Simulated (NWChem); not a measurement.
# U-revPBE-D3(0)/cc-pVDZ run of H3Si (silyl radical)

We compute molecular dynamics of H3Si (silyl radical). 

The calculation is run with NWChem 7.3.0.

### 1 Starting point

The species is H3Si (4 atoms), typed as a doublet with charge 0. SMILES: `[SiH3]`. The shape comes from GFN2-xTB, which is rough for such elements, and wasn't checked as a minimum. The run starts from this shape.

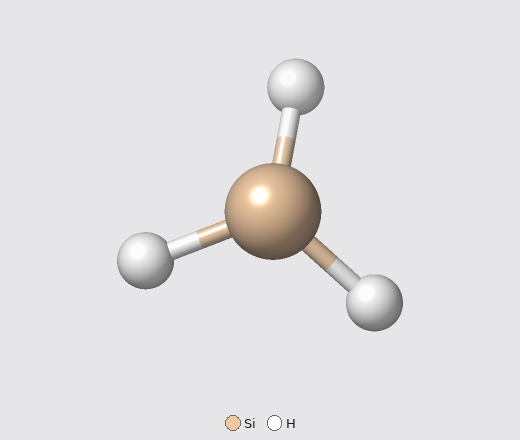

The structure, seen from a chosen angle (silicon light orange, hydrogen white).

### 2 A short trajectory at U-revPBE-D3(0)/cc-pVDZ

File nw.sdf:

```

     RDKit          3D

  4  3  0  0  0  0  0  0  0  0999 V2000
    0.2066   -0.0189   -0.1151 Si  0  0  0  0  0  3  0  0  0  0  0  0
    0.5871    0.6618    1.1056 H   0  0  0  0  0  0  0  0  0  0  0  0
   -0.1950   -1.4016    0.0434 H   0  0  0  0  0  0  0  0  0  0  0  0
   -0.5987    0.7587   -1.0339 H   0  0  0  0  0  0  0  0  0  0  0  0
  2  1  1  0
  3  1  1  0
  4  1  1  0
M  RAD  1   1   2
M  END
$$$$
```

File run.py:

```python
from ase.io import read
from ase.calculators.nwchem import NWChem
from ase import units
import numpy as np
from ase.md.velocitydistribution import MaxwellBoltzmannDistribution, Stationary, ZeroRotation
from ase.md.verlet import VelocityVerlet

mol = read('nw.sdf')

calc = NWChem(
    label='nw',
    theory='dft',
    memory='2200 mb',
    basis='cc-pVDZ',
    basispar='spherical',
    dft={'xc': 'revpbe cpbe96', 'mult': '2', 'disp': 'vdw 3', 'grid': 'coarse', 'convergence': 'energy 1e-06', 'direct': None, 'iterations': '150', 'mulliken': None, 'print': 'low'},
)
mol.calc = calc

MaxwellBoltzmannDistribution(mol, temperature_K=500, rng=np.random.default_rng(24800))
Stationary(mol)
ZeroRotation(mol)
dyn = VelocityVerlet(mol, timestep=1 * units.fs, trajectory="opt.traj", logfile="-")
dyn.run(25)
```

The run is started by

```sh
$ export ASE_NWCHEM_COMMAND="nwchem PREFIX.nwi > PREFIX.nwo"
$ python run.py
```

Standard output:

```text
run.py:20: DeprecationWarning: Use thermalize_momenta
  MaxwellBoltzmannDistribution(mol, temperature_K=500, rng=np.random.default_rng(24800))
Time[ps]      Etot[eV]     Epot[eV]     Ekin[eV]    T[K]
0.0000       -7922.7314   -7922.9199       0.1885   364.5
0.0010       -7922.7309   -7922.9283       0.1973   381.7
0.0020       -7922.7290   -7922.9128       0.1838   355.5
0.0030       -7922.7283   -7922.8993       0.1710   330.7
0.0040       -7922.7291   -7922.8973       0.1681   325.2
0.0050       -7922.7294   -7922.8954       0.1660   321.1
0.0060       -7922.7287   -7922.8872       0.1585   306.5
0.0070       -7922.7280   -7922.8797       0.1517   293.4
0.0080       -7922.7279   -7922.8820       0.1540   297.9
0.0090       -7922.7296   -7922.8954       0.1658   320.8
0.0100       -7922.7306   -7922.9083       0.1777   343.6
0.0110       -7922.7308   -7922.9077       0.1769   342.2
0.0120       -7922.7298   -7922.8924       0.1625   314.4
0.0130       -7922.7287   -7922.8779       0.1493   288.7
0.0140       -7922.7291   -7922.8819       0.1528   295.5
0.0150       -7922.7310   -7922.8995       0.1685   325.8
0.0160       -7922.7320   -7922.9057       0.1737   336.0
0.0170       -7922.7307   -7922.8882       0.1575   304.6
0.0180       -7922.7291   -7922.8641       0.1350   261.2
0.0190       -7922.7291   -7922.8553       0.1262   244.1
0.0200       -7922.7301   -7922.8604       0.1303   252.0
0.0210       -7922.7304   -7922.8638       0.1334   258.0
0.0220       -7922.7298   -7922.8594       0.1296   250.7
0.0230       -7922.7290   -7922.8548       0.1258   243.3
0.0240       -7922.7290   -7922.8598       0.1308   253.0
0.0250       -7922.7298   -7922.8743       0.1445   279.6
```

The calculator wrote nw.nwi:

```
title "nw"

permanent_dir nw

scratch_dir nw

start nw

geometry units angstrom nocenter noautosym noautoz
  Si 2.2846138236517882e-01 -1.9794866990649706e-02 -1.2980164105194589e-01
  H  3.4050870757800838e-01 6.9795481902019674e-01 1.2395862828356974e+00
  H  -3.7546142856087461e-01 -1.5078793027458988e+00 2.0470247965408489e-01
  H  -7.8071642311602996e-01 8.5375588351718956e-01 -9.1959940915040506e-01
end

memory 2200 mb

basis spherical noprint
   * library cc-pVDZ
end

dft
  xc revpbe cpbe96
  mult 2
  disp vdw 3
  grid coarse
  convergence energy 1e-06
  direct
  iterations 150
  mulliken
  print low
end

task dft gradient
```

nw.nwo, shortened:

```text
[...]
 d= 0,ls=0.0,diis     1   -291.1447122779 -3.06D+02  8.60D-03  2.18D-02     0.4
[...]
 d= 0,ls=0.0,diis     7   -291.1602632285 -9.36D-08  7.84D-06  1.11D-08     1.6
[...]
         Total DFT energy =     -291.160263228505
      One electron energy =     -431.730127402414
           Coulomb energy =      147.723148122183
    Exchange-Corr. energy =      -21.850030024980
 Nuclear repulsion energy =       14.697643914766
    Dispersion correction =       -0.000897838060
[...]
      Total Density - Mulliken Population Analysis
     ---------------------------------------------
    Atom       Charge   Shell Charges
 -----------   ------   -------------------------------------------------------
    1 Si  14    13.94   2.00  2.03  0.83  0.62  6.01  1.38  0.97  0.10
    2 H    1     1.02   0.70  0.31  0.01
    3 H    1     1.02   0.67  0.34  0.01
    4 H    1     1.02   0.70  0.31  0.01
[...]
      <S2> =      0.7524 (Exact =     0.7500)
                         DFT ENERGY GRADIENTS
    atom               coordinates                        gradient
                 x          y          z           x          y          z
   1 Si      0.431729  -0.037407  -0.245290    0.022328   0.012852  -0.016973
   2 H       0.643468   1.318943   2.342478   -0.003964   0.005028   0.008602
   3 H      -0.709519  -2.849479   0.386832   -0.011269  -0.026845   0.009599
   4 H      -1.475340   1.613365  -1.737791   -0.007095   0.008966  -0.001228
 Task  times  cpu:        2.1s     wall:        2.1s
 Total times  cpu:        2.1s     wall:        2.1s
```

It took 69 s on 1 thread of AMD EPYC 9R45 (Zen 5), shared host; peak memory 0.11 GiB.

Step by step:

| step | potential energy change (eV) | largest force (eV/Å) |
| --- | --- | --- |
| 0 | 0.0000 | 1.1081 |
| 2 | 0.0071 | 2.2857 |
| 4 | 0.0227 | 2.0719 |
| 6 | 0.0327 | 1.4306 |
| 8 | 0.0380 | 1.2859 |
| 10 | 0.0116 | 1.7511 |
| 12 | 0.0276 | 2.2848 |
| 14 | 0.0380 | 1.8055 |
| 16 | 0.0142 | 1.3707 |
| 18 | 0.0558 | 2.2189 |
| 20 | 0.0595 | 2.3625 |
| 22 | 0.0605 | 1.9429 |
| 24 | 0.0602 | 1.6824 |
| 25 | 0.0456 | 1.5864 |

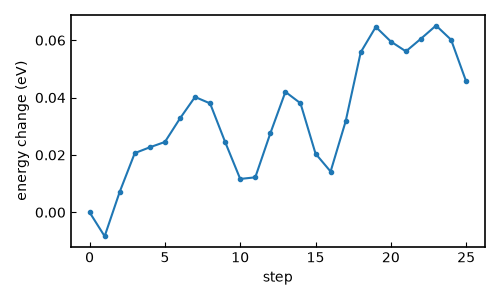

Energy along the run.

### 3 Outcome

At U-revPBE-D3(0)/cc-pVDZ:

```
                          quantity          value
potential energy of the last frame  -291.16026 Eh
```
